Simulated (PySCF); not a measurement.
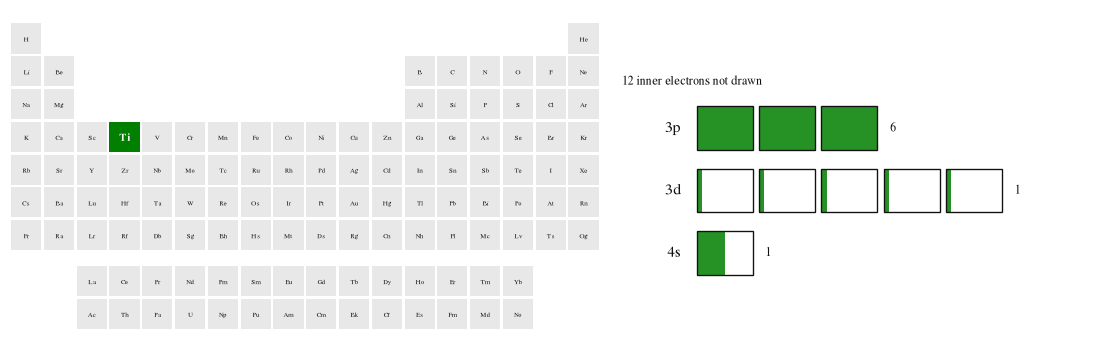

Left, the place of titanium in the periodic table; right, the outer shells of the nominal configuration: a box for each of the 2l + 1 orbitals, shaded by the share of the shell that is filled, with the electron count at the right.

# Ti²⁺: atomic calculation

System: Ti²⁺, configuration 1s2 2s2 2p6 3s2 3p6 3d1 4s1, multiplicity 3.
Method: unrestricted PBE, x2c-QZVPPall, spin-free X2C-1e, Gaussian nucleus (PySCF).

## Input
```python
from pyscf import gto, scf, dft, mp, cc
import basis_set_exchange as bse
mol = gto.M(atom="Ti 0 0 0", charge=2, spin=2, symmetry="D2h",
            basis=gto.basis.parse(bse.get_basis("x2c-QZVPPall", elements=["Ti"], fmt="nwchem")),
            nucmod="G")
mf = dft.UKS(mol, xc="PBE").sfx2c1e()
mf.irrep_nelec = {'Ag': (4, 3), 'B1g': (1, 0), 'B1u': (2, 2), 'B2u': (2, 2), 'B3u': (2, 2)}
mf.kernel()
```

The script is an equivalent of what the driver set up; the driver started from orbitals of its own, so the log can be shorter than this script's would be, and it computed the properties (radii, ⟨L²⟩, response) afterwards. It held the occupations shell by shell, which the script's counts by irreducible representation don't always enforce.

Hardware: 1 CPU thread, shared host.

## Log (extracts)
```
damping factor = 0
level_shift factor = 0
DIIS = <class 'pyscf.scf.diis.CDIIS'>
diis_start_cycle = 1
diis_space = 10
diis_damp = 0
SCF conv_tol = 1e-09
SCF conv_tol_grad = None
number electrons alpha = 11  beta = 9
XC functionals = PBE
    J. P. Perdew, K. Burke, and M. Ernzerhof.,  Phys. Rev. Lett. 77, 3865 (1996)
    J. P. Perdew, K. Burke, and M. Ernzerhof.,  Phys. Rev. Lett. 78, 1396 (1997)
    J. P. Perdew, K. Burke, and M. Ernzerhof.,  Phys. Rev. Lett. 77, 3865 (1996)
    J. P. Perdew, K. Burke, and M. Ernzerhof.,  Phys. Rev. Lett. 78, 1396 (1997)
cycle= 1 E= -852.560967774347  delta_E= -0.0116  |g|= 0.0205  |ddm|= 0.387
cycle= 2 E= -852.561046488464  delta_E= -7.87e-05  |g|= 0.00664  |ddm|= 0.0192
cycle= 3 E= -852.561054047852  delta_E= -7.56e-06  |g|= 0.00118  |ddm|= 0.00898
cycle= 4 E= -852.561054312464  delta_E= -2.65e-07  |g|= 8.51e-05  |ddm|= 0.00154
cycle= 5 E= -852.561054314468  delta_E= -2e-09  |g|= 6.59e-06  |ddm|= 0.000149
cycle= 6 E= -852.561054314481  delta_E= -1.39e-11  |g|= 6.71e-07  |ddm|= 1.25e-05
converged SCF energy = -852.561054314481  <S^2> = 2.0004494  2S+1 = 3.0002996
```

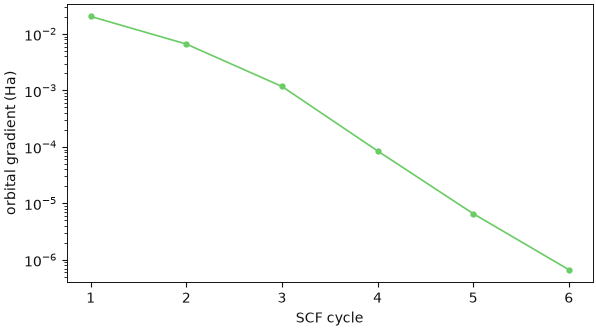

Convergence: orbital gradient against the SCF cycle. The residual falls at every step. It goes from 0.021 to 6.7×10⁻⁷ in 6 steps.

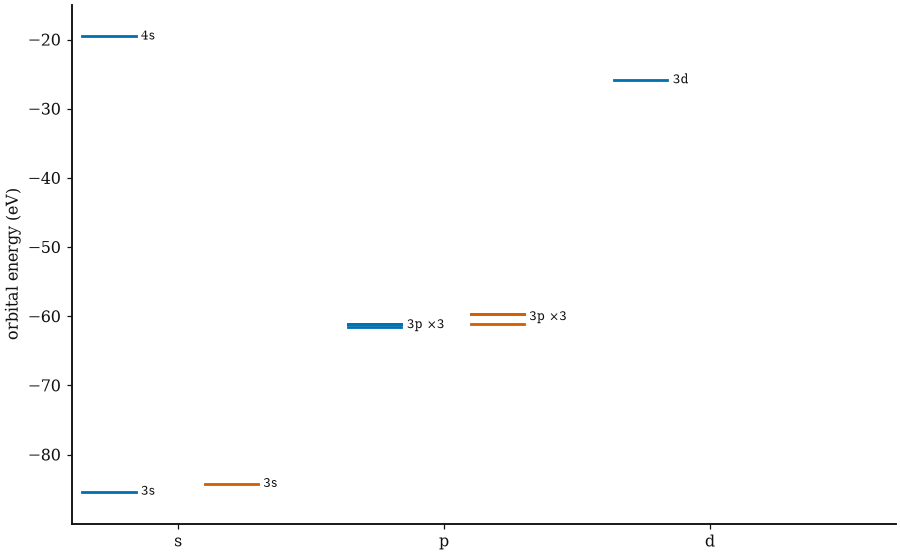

Orbital energies of the mean field, from the top down to −85.4 eV, by angular momentum, α spin at the left of each column and β at the right; ×n counts the orbitals under one label. Empty levels that the record names by l alone aren't drawn. The highest filled orbital is 4s α at −19.6 eV, the lowest empty one d α at −25.7 eV.

## Summary

| quantity | value |
| --- | --- |
| outcome | converged |
| total energy | −852.561054 hartree |
| ⟨S²⟩ | 2.000 |
| ⟨L²⟩ | 6.01 |
| SCF iterations | 6 |
| CPU time | 2 s (integrals apart) |

## Notes

The driver held the occupations shell by shell, and empty d levels lie below the filled 4s. The script shown fixes the counts by irreducible representation only, so by itself it can fall to another configuration. This is not the ground configuration of the species.
